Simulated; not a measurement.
# CsIr3: structure types compared, part 2 of 4

Which of 2 starting structures gives the lowest energy for CsIr3? Each is relaxed alike.

DFT PBE, scalar-relativistic, plane waves, PAW. The steps go on from the part before.

### 4 Full relaxation (candidate A)

The input, input.yaml:

```yaml
crystal:
  lattice:
    - [4.1771344385, 0.0, 0.0]
    - [0.0, 4.1771344385, 0.0]
    - [0.0, 0.0, 4.1771344385]
  atoms:
    - { symbol: Cs, position: [0.0, 0.0, 0.0] }
    - { symbol: Ir, position: [0.0, 0.5, 0.5] }
    - { symbol: Ir, position: [0.5, 0.0, 0.5] }
    - { symbol: Ir, position: [0.5, 0.5, 0.0] }
basis:
  ecutwfc: 420
kpoints:
  mp_grid: { grid: [12, 12, 12] }
hamiltonian:
  xc: pbe
scf:
  occupations: { method: gaussian, width: 0.1 }
output:
  forces: true
  stress: true
  eigenvalues: true
  write_density: true
  write_potential: true
  elf: true
  volumetric_format: npy
relax:
  adjacent_minimum: "off"
  f_tol: 0.01
  max_steps: 80
  cell: { stress_tol: 0.05 }
```

The run is started by

```sh
$ dft run input.yaml --threads 1 --pin off --max-ram 2560MiB --backend cpu --events-out ev --progress --plain --runs-dir out
```

What it wrote, shortened:

```text
Warning: RAYON_NUM_THREADS=1 ignored (pool sized by the plan → 1); use --threads N
[...]
Pseudopotentials: kind: paw
Pseudopotential: Cs, paw, valence charge 9, recommended cutoff 420 eV (normal), Cs.paw
Pseudopotential: Ir, paw, valence charge 17, recommended cutoff 420 eV (normal), Ir.paw
Functional definition: PBE
[...]
Crystal: 4 atoms, lattice volume = 72.885 Å³
[...]
  cell:  # Å, volume = 72.8437 Å³
    - [4.176353532530548, -6.419766481290786e-35, 0.0]
    - [-6.419766481290786e-35, 4.176353532530548, 0.0]
    - [0.0, 0.0, 4.176353532530548]
  atoms:
    - { symbol: Cs, position: [-2.6809115032169405e-47, 2.6447383082906428e-48, 6.934333216060112e-48] }
    - { symbol: Ir, position: [-1.9819886707688677e-47, 0.5, 0.5] }
    - { symbol: Ir, position: [0.5, -8.499391778093182e-49, 0.5] }
    - { symbol: Ir, position: [0.5, 0.5, -5.460104894535501e-50] }
```

Run time: 46 s. Hardware: 1 thread of Arm Neoverse V2, shared host; peak memory 0.45 GiB.

Step by step:

| step | energy from step 1 (eV/cell) | largest force component (eV/Å) | pressure (GPa) | volume (Å³) |
| --- | --- | --- | --- | --- |
| 1 | 0.0000 | 0.0000 | -0.07 | 72.88 |
| 2 | 0.0000 | 0.0000 | 0.14 | 72.76 |
| 3 | 0.0000 | 0.0000 | 0.00 | 72.84 |
| 4 | 0.0000 | 0.0000 | 0.00 | 72.84 |

Step 1 is the start. Step 4 repeats the geometry before it on a plane-wave basis chosen anew for that cell, so its energy need not be comparable with the rows above. Step 2 was tried and not accepted.

|  | before | after | change |
| --- | --- | --- | --- |
| a (Å) | 4.177 | 4.176 | 0.0 % |
| b (Å) | 4.177 | 4.176 | 0.0 % |
| c (Å) | 4.177 | 4.176 | 0.0 % |
| volume (Å³/atom) | 18.22 | 18.21 | -0.1 % |
| shortest distance (Å) | 2.954 | 2.953 | 0.0 % |
| space group (0.01 Å) | Pm-3m | Pm-3m | same |

Forces and stress were held to the start's 48 operations: a distortion of lower symmetry was not tested.

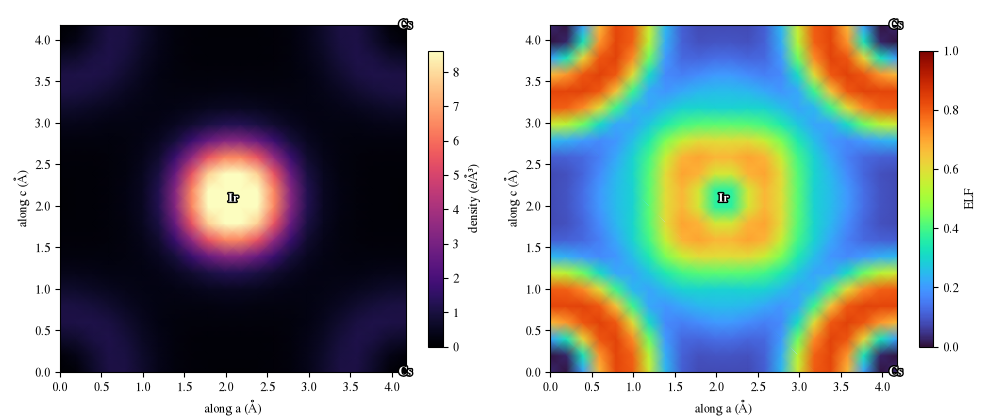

Density (left) and ELF (right) in a lattice plane of the grid's cell (edges 4.18 and 4.18 Å, at 0.000 of the third edge), which holds Cs and Ir. Only atoms in the plane are labelled. Both are smooth fields of the valence electrons: close to the nuclei they are not physical.

### 5 Candidate B: Cu3Pd type (P4/mmm, No. 123)

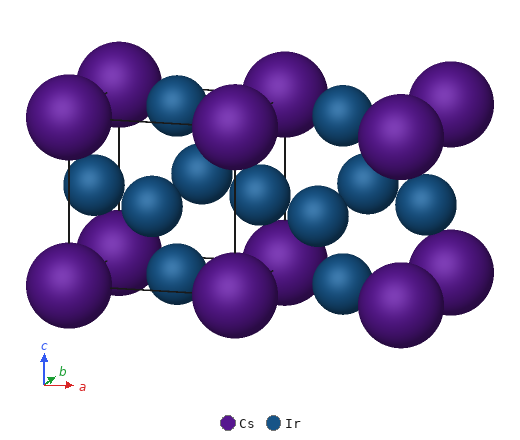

The start of candidate B, seen slightly off an axis (caesium purple, iridium blue); 2×1×1 cells, with atoms on the faces drawn twice.

```cif
data_structure
_symmetry_space_group_name_H-M 'P 1'
_symmetry_Int_Tables_number 1
_cell_length_a 4.3582
_cell_length_b 4.3582
_cell_length_c 4.3134
_cell_angle_alpha 90.000
_cell_angle_beta 90.000
_cell_angle_gamma 90.000
_cell_volume 81.93
loop_
_atom_site_label
_atom_site_type_symbol
_atom_site_fract_x
_atom_site_fract_y
_atom_site_fract_z
_atom_site_occupancy
Cs1 Cs 0.00000 0.00000 0.00000 1
Ir1 Ir 0.00000 0.50000 0.50000 1
Ir2 Ir 0.50000 0.00000 0.50000 1
Ir3 Ir 0.50000 0.50000 0.00000 1
```

### 6 Probe: one point at the start (candidate B)

The input, input.yaml:

```yaml
crystal:
  lattice:
    - [4.3582285523, 0.0, 0.0]
    - [0.0, 4.3582285523, 0.0]
    - [0.0, 0.0, 4.3134320457]
  atoms:
    - { symbol: Cs, position: [0.0, 0.0, 0.0] }
    - { symbol: Ir, position: [0.0, 0.5, 0.5] }
    - { symbol: Ir, position: [0.5, 0.0, 0.5] }
    - { symbol: Ir, position: [0.5, 0.5, 0.0] }
basis:
  ecutwfc: 420
kpoints:
  mp_grid: { grid: [4, 4, 4] }
hamiltonian:
  xc: pbe
scf:
  occupations: { method: gaussian, width: 0.1 }
  lower_state_search: "off"
output:
  forces: true
  stress: true
  eigenvalues: true
```

The run is started by

```sh
$ dft run input.yaml --threads 1 --pin off --max-ram 2560MiB --backend cpu --events-out ev --progress --plain --runs-dir out
```

What it wrote, shortened:

```text
[...]
SCF converged after 7 iterations
Free energy (F): -41469.116198 eV
[...]
E sigma→0 (E₀):  -41469.099052 eV
Entropy (-TS):   -0.034291 eV (-8.573 meV/atom)
Fermi energy:    15.985300 eV
[...]
--- Forces (eV/Å), atoms counted from 1 ---
  atom   1  Cs    -0.00000000     0.00000000     0.00000000
  atom   2  Ir     0.00000000    -0.00000000     0.00000000
  atom   3  Ir     0.00000000     0.00000000     0.00000000
  atom   4  Ir     0.00000000    -0.00000000     0.00000000
[...]
--- Stress (GPa, compression-positive) ---
      -10.970549       0.000000       0.000000
        0.000000     -10.970549       0.000000
        0.000000       0.000000     -10.921747
  P = ⅓ Tr σ = -10.9543 GPa (-109.543 kbar)
--- Band table (eV; the first three rows and the last of 18) ---
[...]
```

Run time: 2.6 s. Hardware: 1 thread of Arm Neoverse V2, shared host; peak memory 0.34 GiB.

From the probe: pressure -11.0 GPa, largest force 0.00 eV/Å, gap on this mesh none (metal). With stress or forces this large, a rough relaxation on a coarse mesh goes ahead of the careful one.

[end of part 2 of 4]
